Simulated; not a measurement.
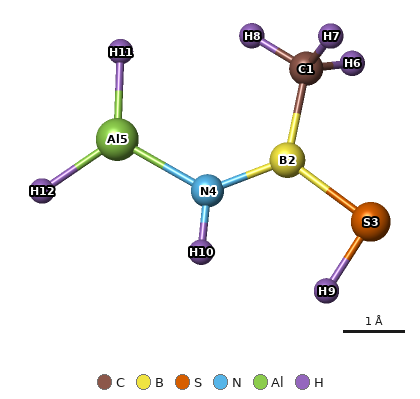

*The starting structure (ball-and-stick view, seen at a tilt; atoms are numbered from 1 in the order of the input). Sticks mark near contacts.*

# Molecular dynamics, with input and output: CH$_{7}$AlBNS (part 1 of 4)

CH$_{7}$AlBNS, SMILES CB(S)[NH][AlH2], computed with RKS LDA/STO-3G.

It belongs to a series of runs on one base structure; here: dynamics from the start. Figures and captions count atoms from 1; the log counts them from 0 in places.

### Output
```
Engine: dft, aarch64-unknown-linux-gnu
Functional definition: SPW92
  exchange = slater_x
  correlation = pw_c
552 factors; integrals over basis functions are off by at most 1.6e-5 eV
mean field evaluation 1: about -20410.8264 eV, gradient 2.9e1 eV
mean field evaluation 2: about -20405.2077 eV, gradient 5.5e1 eV
mean field evaluation 4: about -20413.4251 eV, gradient 2.5e0 eV
mean field evaluation 8: about -20413.3371 eV, gradient 3.3e-2 eV
mean field -20413.33713738 eV, -750.1763031419 hartree, gradient 5.4e-5 eV, S^2 0.000000; 0 other end points of the search recorded, 0 dependent functions left out
the calculation of the forces begins
reference -20413.33716082 eV, -750.1763040034 hartree; 27, 27 occupied and 13, 13 virtual orbitals, 552 factors
md step     0: t =     0.00 fs  T =   300.0 K  F+E_penalty+E_count = -20413.33713738 eV  E_kin = 0.387780 eV  conserved = -20412.94935738 eV  (23 SCF iters)
these checks for a lower state are left out or cut short: starts, cluster_reference, orbital_swaps, neighbouring_geometries, increment
552 factors; integrals over basis functions are off by at most 1.6e-5 eV
mean field evaluation 16: about -20413.4402 eV, gradient 4.1e-1 eV
mean field -20413.33296422 eV, -750.1761497809 hartree, gradient 1.9e-5 eV, S^2 0.000000; 0 other end points of the search recorded, 0 dependent functions left out
the calculation of the forces begins
reference -20413.33298764 eV, -750.1761506418 hartree; 27, 27 occupied and 13, 13 virtual orbitals, 552 factors
md step     1: t =     0.25 fs  T =   296.8 K  F+E_penalty+E_count = -20413.33296422 eV  E_kin = 0.383604 eV  conserved = -20412.94935988 eV  (27 SCF iters)
[... from here on the SCF iterations and repeated set-up lines of each step are left out, up to the last step ...]
md step     2: t =     0.50 fs  T =   287.3 K  F+E_penalty+E_count = -20413.32062129 eV  E_kin = 0.371308 eV  conserved = -20412.94931312 eV  (27 SCF iters)
md step     3: t =     0.75 fs  T =   272.1 K  F+E_penalty+E_count = -20413.30095407 eV  E_kin = 0.351737 eV  conserved = -20412.94921715 eV  (21 SCF iters)
md step     4: t =     1.00 fs  T =   252.6 K  F+E_penalty+E_count = -20413.27557415 eV  E_kin = 0.326495 eV  conserved = -20412.94907901 eV  (21 SCF iters)
md step     5: t =     1.25 fs  T =   230.4 K  F+E_penalty+E_count = -20413.24674245 eV  E_kin = 0.297829 eV  conserved = -20412.94891308 eV  (20 SCF iters)
md step     6: t =     1.50 fs  T =   207.6 K  F+E_penalty+E_count = -20413.21713661 eV  E_kin = 0.268397 eV  conserved = -20412.94874009 eV  (20 SCF iters)
md step     7: t =     1.75 fs  T =   186.4 K  F+E_penalty+E_count = -20413.18952328 eV  E_kin = 0.240939 eV  conserved = -20412.94858416 eV  (20 SCF iters)
md step     8: t =     2.00 fs  T =   168.6 K  F+E_penalty+E_count = -20413.16638461 eV  E_kin = 0.217917 eV  conserved = -20412.94846758 eV  (20 SCF iters)
md step     9: t =     2.25 fs  T =   155.6 K  F+E_penalty+E_count = -20413.14957219 eV  E_kin = 0.201166 eV  conserved = -20412.94840625 eV  (19 SCF iters)
md step    10: t =     2.50 fs  T =   148.3 K  F+E_penalty+E_count = -20413.14006067 eV  E_kin = 0.191654 eV  conserved = -20412.94840632 eV  (19 SCF iters)
md step    11: t =     2.75 fs  T =   146.5 K  F+E_penalty+E_count = -20413.13785343 eV  E_kin = 0.189390 eV  conserved = -20412.94846298 eV  (20 SCF iters)
md step    12: t =     3.00 fs  T =   149.7 K  F+E_penalty+E_count = -20413.14205567 eV  E_kin = 0.193493 eV  conserved = -20412.94856232 eV  (20 SCF iters)
md step    13: t =     3.25 fs  T =   156.6 K  F+E_penalty+E_count = -20413.15108709 eV  E_kin = 0.202402 eV  conserved = -20412.94868530 eV  (20 SCF iters)
md step    14: t =     3.50 fs  T =   165.7 K  F+E_penalty+E_count = -20413.16297657 eV  E_kin = 0.214164 eV  conserved = -20412.94881209 eV  (20 SCF iters)
md step    15: t =     3.75 fs  T =   175.4 K  F+E_penalty+E_count = -20413.17567209 eV  E_kin = 0.226746 eV  conserved = -20412.94892583 eV  (20 SCF iters)
md step    16: t =     4.00 fs  T =   184.4 K  F+E_penalty+E_count = -20413.18730871 eV  E_kin = 0.238294 eV  conserved = -20412.94901453 eV  (20 SCF iters)
md step    17: t =     4.25 fs  T =   191.3 K  F+E_penalty+E_count = -20413.19640101 eV  E_kin = 0.247329 eV  conserved = -20412.94907210 eV  (20 SCF iters)
md step    18: t =     4.50 fs  T =   195.6 K  F+E_penalty+E_count = -20413.20194794 eV  E_kin = 0.252851 eV  conserved = -20412.94909724 eV  (20 SCF iters)
md step    19: t =     4.75 fs  T =   196.8 K  F+E_penalty+E_count = -20413.20345962 eV  E_kin = 0.254367 eV  conserved = -20412.94909259 eV  (20 SCF iters)
md step    20: t =     5.00 fs  T =   194.8 K  F+E_penalty+E_count = -20413.20092294 eV  E_kin = 0.251860 eV  conserved = -20412.94906315 eV  (20 SCF iters)
md step    21: t =     5.25 fs  T =   190.1 K  F+E_penalty+E_count = -20413.19472754 eV  E_kin = 0.245712 eV  conserved = -20412.94901508 eV  (20 SCF iters)
md step    22: t =     5.50 fs  T =   183.1 K  F+E_penalty+E_count = -20413.18557054 eV  E_kin = 0.236616 eV  conserved = -20412.94895488 eV  (24 SCF iters)
md step    23: t =     5.75 fs  T =   174.4 K  F+E_penalty+E_count = -20413.17435435 eV  E_kin = 0.225465 eV  conserved = -20412.94888886 eV  (20 SCF iters)
md step    24: t =     6.00 fs  T =   165.0 K  F+E_penalty+E_count = -20413.16208648 eV  E_kin = 0.213264 eV  conserved = -20412.94882254 eV  (20 SCF iters)
md step    25: t =     6.25 fs  T =   155.5 K  F+E_penalty+E_count = -20413.14978837 eV  E_kin = 0.201027 eV  conserved = -20412.94876090 eV  (20 SCF iters)
md step    26: t =     6.50 fs  T =   146.8 K  F+E_penalty+E_count = -20413.13841462 eV  E_kin = 0.189706 eV  conserved = -20412.94870819 eV  (20 SCF iters)
md step    27: t =     6.75 fs  T =   139.3 K  F+E_penalty+E_count = -20413.12878456 eV  E_kin = 0.180117 eV  conserved = -20412.94866761 eV  (20 SCF iters)
md step    28: t =     7.00 fs  T =   133.8 K  F+E_penalty+E_count = -20413.12152781 eV  E_kin = 0.172886 eV  conserved = -20412.94864200 eV  (20 SCF iters)
md step    29: t =     7.25 fs  T =   130.3 K  F+E_penalty+E_count = -20413.11704163 eV  E_kin = 0.168409 eV  conserved = -20412.94863264 eV  (20 SCF iters)
md step    30: t =     7.50 fs  T =   129.1 K  F+E_penalty+E_count = -20413.11546530 eV  E_kin = 0.166825 eV  conserved = -20412.94864048 eV  (20 SCF iters)
md step    31: t =     7.75 fs  T =   130.0 K  F+E_penalty+E_count = -20413.11666889 eV  E_kin = 0.168003 eV  conserved = -20412.94866549 eV  (20 SCF iters)
md step    32: t =     8.00 fs  T =   132.7 K  F+E_penalty+E_count = -20413.12025986 eV  E_kin = 0.171555 eV  conserved = -20412.94870535 eV  (20 SCF iters)
md step    33: t =     8.25 fs  T =   136.8 K  F+E_penalty+E_count = -20413.12561402 eV  E_kin = 0.176857 eV  conserved = -20412.94875725 eV  (20 SCF iters)
md step    34: t =     8.50 fs  T =   141.7 K  F+E_penalty+E_count = -20413.13192677 eV  E_kin = 0.183110 eV  conserved = -20412.94881645 eV  (20 SCF iters)
md step    35: t =     8.75 fs  T =   146.5 K  F+E_penalty+E_count = -20413.13829072 eV  E_kin = 0.189414 eV  conserved = -20412.94887642 eV  (21 SCF iters)
md step    36: t =     9.00 fs  T =   150.8 K  F+E_penalty+E_count = -20413.14379772 eV  E_kin = 0.194868 eV  conserved = -20412.94893008 eV  (21 SCF iters)
md step    37: t =     9.25 fs  T =   153.7 K  F+E_penalty+E_count = -20413.14765616 eV  E_kin = 0.198687 eV  conserved = -20412.94896916 eV  (21 SCF iters)
md step    38: t =     9.50 fs  T =   155.0 K  F+E_penalty+E_count = -20413.14931608 eV  E_kin = 0.200330 eV  conserved = -20412.94898634 eV  (21 SCF iters)
md step    39: t =     9.75 fs  T =   154.4 K  F+E_penalty+E_count = -20413.14857962 eV  E_kin = 0.199603 eV  conserved = -20412.94897660 eV  (21 SCF iters)
md step    40: t =    10.00 fs  T =   152.2 K  F+E_penalty+E_count = -20413.14567313 eV  E_kin = 0.196734 eV  conserved = -20412.94893878 eV  (21 SCF iters)
md step    41: t =    10.25 fs  T =   148.8 K  F+E_penalty+E_count = -20413.14125580 eV  E_kin = 0.192378 eV  conserved = -20412.94887786 eV  (20 SCF iters)
md step    42: t =    10.50 fs  T =   145.1 K  F+E_penalty+E_count = -20413.13634157 eV  E_kin = 0.187538 eV  conserved = -20412.94880391 eV  (20 SCF iters)
md step    43: t =    10.75 fs  T =   141.9 K  F+E_penalty+E_count = -20413.13213507 eV  E_kin = 0.183403 eV  conserved = -20412.94873188 eV  (20 SCF iters)
md step    44: t =    11.00 fs  T =   140.1 K  F+E_penalty+E_count = -20413.12979792 eV  E_kin = 0.181120 eV  conserved = -20412.94867836 eV  (20 SCF iters)
md step    45: t =    11.25 fs  T =   140.4 K  F+E_penalty+E_count = -20413.13019284 eV  E_kin = 0.181535 eV  conserved = -20412.94865745 eV  (20 SCF iters)
md step    46: t =    11.50 fs  T =   143.1 K  F+E_penalty+E_count = -20413.13366737 eV  E_kin = 0.184991 eV  conserved = -20412.94867676 eV  (24 SCF iters)
md step    47: t =    11.75 fs  T =   147.9 K  F+E_penalty+E_count = -20413.13993827 eV  E_kin = 0.191203 eV  conserved = -20412.94873483 eV  (20 SCF iters)
md step    48: t =    12.00 fs  T =   154.2 K  F+E_penalty+E_count = -20413.14811382 eV  E_kin = 0.199293 eV  conserved = -20412.94882125 eV  (20 SCF iters)
md step    49: t =    12.25 fs  T =   160.9 K  F+E_penalty+E_count = -20413.15685321 eV  E_kin = 0.207934 eV  conserved = -20412.94891928 eV  (20 SCF iters)
md step    50: t =    12.50 fs  T =   166.8 K  F+E_penalty+E_count = -20413.16462310 eV  E_kin = 0.215613 eV  conserved = -20412.94901017 eV  (20 SCF iters)
md step    51: t =    12.75 fs  T =   170.9 K  F+E_penalty+E_count = -20413.16998641 eV  E_kin = 0.220909 eV  conserved = -20412.94907764 eV  (20 SCF iters)
md step    52: t =    13.00 fs  T =   172.3 K  F+E_penalty+E_count = -20413.17185602 eV  E_kin = 0.222745 eV  conserved = -20412.94911112 eV  (20 SCF iters)
md step    53: t =    13.25 fs  T =   170.6 K  F+E_penalty+E_count = -20413.16966308 eV  E_kin = 0.220556 eV  conserved = -20412.94910709 eV  (20 SCF iters)
md step    54: t =    13.50 fs  T =   165.8 K  F+E_penalty+E_count = -20413.16341788 eV  E_kin = 0.214349 eV  conserved = -20412.94906864 eV  (20 SCF iters)
md step    55: t =    13.75 fs  T =   158.3 K  F+E_penalty+E_count = -20413.15366913 eV  E_kin = 0.204665 eV  conserved = -20412.94900368 eV  (20 SCF iters)
md step    56: t =    14.00 fs  T =   148.9 K  F+E_penalty+E_count = -20413.14138669 eV  E_kin = 0.192464 eV  conserved = -20412.94892227 eV  (20 SCF iters)
md step    57: t =    14.25 fs  T =   138.5 K  F+E_penalty+E_count = -20413.12780464 eV  E_kin = 0.178969 eV  conserved = -20412.94883593 eV  (20 SCF iters)
md step    58: t =    14.50 fs  T =   128.0 K  F+E_penalty+E_count = -20413.11425248 eV  E_kin = 0.165499 eV  conserved = -20412.94875372 eV  (20 SCF iters)
md step    59: t =    14.75 fs  T =   118.6 K  F+E_penalty+E_count = -20413.10200822 eV  E_kin = 0.153325 eV  conserved = -20412.94868274 eV  (20 SCF iters)
md step    60: t =    15.00 fs  T =   111.1 K  F+E_penalty+E_count = -20413.09218355 eV  E_kin = 0.143556 eV  conserved = -20412.94862775 eV  (19 SCF iters)
md step    61: t =    15.25 fs  T =   106.0 K  F+E_penalty+E_count = -20413.08564747 eV  E_kin = 0.137057 eV  conserved = -20412.94859045 eV  (19 SCF iters)
md step    62: t =    15.50 fs  T =   104.0 K  F+E_penalty+E_count = -20413.08298855 eV  E_kin = 0.134417 eV  conserved = -20412.94857147 eV  (17 SCF iters)
md step    63: t =    15.75 fs  T =   105.2 K  F+E_penalty+E_count = -20413.08450327 eV  E_kin = 0.135933 eV  conserved = -20412.94857007 eV  (17 SCF iters)
md step    64: t =    16.00 fs  T =   109.6 K  F+E_penalty+E_count = -20413.09020419 eV  E_kin = 0.141619 eV  conserved = -20412.94858496 eV  (19 SCF iters)
md step    65: t =    16.25 fs  T =   117.0 K  F+E_penalty+E_count = -20413.09983822 eV  E_kin = 0.151223 eV  conserved = -20412.94861488 eV  (20 SCF iters)
md step    66: t =    16.50 fs  T =   127.1 K  F+E_penalty+E_count = -20413.11290857 eV  E_kin = 0.164250 eV  conserved = -20412.94865833 eV  (20 SCF iters)
md step    67: t =    16.75 fs  T =   139.2 K  F+E_penalty+E_count = -20413.12869946 eV  E_kin = 0.179986 eV  conserved = -20412.94871363 eV  (20 SCF iters)
md step    68: t =    17.00 fs  T =   152.8 K  F+E_penalty+E_count = -20413.14630476 eV  E_kin = 0.197526 eV  conserved = -20412.94877901 eV  (20 SCF iters)
md step    69: t =    17.25 fs  T =   167.0 K  F+E_penalty+E_count = -20413.16466334 eV  E_kin = 0.215812 eV  conserved = -20412.94885157 eV  (20 SCF iters)
md step    70: t =    17.50 fs  T =   180.8 K  F+E_penalty+E_count = -20413.18260877 eV  E_kin = 0.233681 eV  conserved = -20412.94892733 eV  (20 SCF iters)
md step    71: t =    17.75 fs  T =   193.4 K  F+E_penalty+E_count = -20413.19893651 eV  E_kin = 0.249936 eV  conserved = -20412.94900090 eV  (24 SCF iters)
md step    72: t =    18.00 fs  T =   203.8 K  F+E_penalty+E_count = -20413.21249254 eV  E_kin = 0.263427 eV  conserved = -20412.94906570 eV  (20 SCF iters)
md step    73: t =    18.25 fs  T =   211.3 K  F+E_penalty+E_count = -20413.22228115 eV  E_kin = 0.273167 eV  conserved = -20412.94911397 eV  (20 SCF iters)
md step    74: t =    18.50 fs  T =   215.4 K  F+E_penalty+E_count = -20413.22758582 eV  E_kin = 0.278448 eV  conserved = -20412.94913756 eV  (20 SCF iters)
md step    75: t =    18.75 fs  T =   215.8 K  F+E_penalty+E_count = -20413.22808963 eV  E_kin = 0.278960 eV  conserved = -20412.94913006 eV  (20 SCF iters)
md step    76: t =    19.00 fs  T =   212.7 K  F+E_penalty+E_count = -20413.22397165 eV  E_kin = 0.274883 eV  conserved = -20412.94908817 eV  (20 SCF iters)
md step    77: t =    19.25 fs  T =   206.5 K  F+E_penalty+E_count = -20413.21595387 eV  E_kin = 0.266941 eV  conserved = -20412.94901303 eV  (20 SCF iters)
md step    78: t =    19.50 fs  T =   198.3 K  F+E_penalty+E_count = -20413.20527378 eV  E_kin = 0.256362 eV  conserved = -20412.94891198 eV  (20 SCF iters)
md step    79: t =    19.75 fs  T =   189.4 K  F+E_penalty+E_count = -20413.19356333 eV  E_kin = 0.244765 eV  conserved = -20412.94879826 eV  (20 SCF iters)
md step    80: t =    20.00 fs  T =   181.0 K  F+E_penalty+E_count = -20413.18263690 eV  E_kin = 0.233947 eV  conserved = -20412.94868957 eV  (20 SCF iters)
md step    81: t =    20.25 fs  T =   174.5 K  F+E_penalty+E_count = -20413.17421458 eV  E_kin = 0.225610 eV  conserved = -20412.94860492 eV  (20 SCF iters)
md step    82: t =    20.50 fs  T =   171.0 K  F+E_penalty+E_count = -20413.16963077 eV  E_kin = 0.221071 eV  conserved = -20412.94855957 eV  (20 SCF iters)
md step    83: t =    20.75 fs  T =   171.0 K  F+E_penalty+E_count = -20413.16959627 eV  E_kin = 0.221034 eV  conserved = -20412.94856223 eV  (20 SCF iters)
md step    84: t =    21.00 fs  T =   174.4 K  F+E_penalty+E_count = -20413.17406856 eV  E_kin = 0.225457 eV  conserved = -20412.94861167 eV  (20 SCF iters)
md step    85: t =    21.25 fs  T =   180.7 K  F+E_penalty+E_count = -20413.18226767 eV  E_kin = 0.233569 eV  conserved = -20412.94869838 eV  (20 SCF iters)
md step    86: t =    21.50 fs  T =   188.8 K  F+E_penalty+E_count = -20413.19282712 eV  E_kin = 0.244021 eV  conserved = -20412.94880570 eV  (20 SCF iters)
md step    87: t =    21.75 fs  T =   197.4 K  F+E_penalty+E_count = -20413.20404421 eV  E_kin = 0.255129 eV  conserved = -20412.94891546 eV  (20 SCF iters)
md step    88: t =    22.00 fs  T =   205.1 K  F+E_penalty+E_count = -20413.21416338 eV  E_kin = 0.265152 eV  conserved = -20412.94901131 eV  (20 SCF iters)
md step    89: t =    22.25 fs  T =   210.9 K  F+E_penalty+E_count = -20413.22163461 eV  E_kin = 0.272553 eV  conserved = -20412.94908133 eV  (20 SCF iters)
md step    90: t =    22.50 fs  T =   213.7 K  F+E_penalty+E_count = -20413.22530394 eV  E_kin = 0.276185 eV  conserved = -20412.94911898 eV  (20 SCF iters)
md step    91: t =    22.75 fs  T =   213.1 K  F+E_penalty+E_count = -20413.22451957 eV  E_kin = 0.275396 eV  conserved = -20412.94912393 eV  (20 SCF iters)
md step    92: t =    23.00 fs  T =   208.9 K  F+E_penalty+E_count = -20413.21915342 eV  E_kin = 0.270055 eV  conserved = -20412.94909869 eV  (20 SCF iters)
md step    93: t =    23.25 fs  T =   201.5 K  F+E_penalty+E_count = -20413.20956329 eV  E_kin = 0.260515 eV  conserved = -20412.94904864 eV  (20 SCF iters)
md step    94: t =    23.50 fs  T =   191.5 K  F+E_penalty+E_count = -20413.19651258 eV  E_kin = 0.247533 eV  conserved = -20412.94898008 eV  (20 SCF iters)
md step    95: t =    23.75 fs  T =   179.6 K  F+E_penalty+E_count = -20413.18107083 eV  E_kin = 0.232171 eV  conserved = -20412.94889978 eV  (24 SCF iters)
md step    96: t =    24.00 fs  T =   166.9 K  F+E_penalty+E_count = -20413.16450712 eV  E_kin = 0.215693 eV  conserved = -20412.94881450 eV  (20 SCF iters)
md step    97: t =    24.25 fs  T =   154.3 K  F+E_penalty+E_count = -20413.14818323 eV  E_kin = 0.199453 eV  conserved = -20412.94872978 eV  (20 SCF iters)
md step    98: t =    24.50 fs  T =   143.0 K  F+E_penalty+E_count = -20413.13345315 eV  E_kin = 0.184801 eV  conserved = -20412.94865197 eV  (20 SCF iters)
md step    99: t =    24.75 fs  T =   133.8 K  F+E_penalty+E_count = -20413.12156281 eV  E_kin = 0.172976 eV  conserved = -20412.94858680 eV  (20 SCF iters)
md step   100: t =    25.00 fs  T =   127.7 K  F+E_penalty+E_count = -20413.11355608 eV  E_kin = 0.165016 eV  conserved = -20412.94853960 eV  (20 SCF iters)
md step   101: t =    25.25 fs  T =   125.1 K  F+E_penalty+E_count = -20413.11018767 eV  E_kin = 0.161673 eV  conserved = -20412.94851515 eV  (20 SCF iters)
md step   102: t =    25.50 fs  T =   126.4 K  F+E_penalty+E_count = -20413.11184854 eV  E_kin = 0.163331 eV  conserved = -20412.94851705 eV  (20 SCF iters)
md step   103: t =    25.75 fs  T =   131.5 K  F+E_penalty+E_count = -20413.11851110 eV  E_kin = 0.169965 eV  conserved = -20412.94854659 eV  (20 SCF iters)
```

Cost: the LDA/STO-3G dynamics run behind this (12 atoms in its input) took 18 min on one thread of Arm Neoverse V1, with a peak memory of 0.092 GiB. The command was `dft run input.yaml --threads 1 --pin off --max-ram 2048MiB --backend cpu --events-out ev --progress --plain --runs-dir out`. The host was shared with other jobs. The program was a development build.
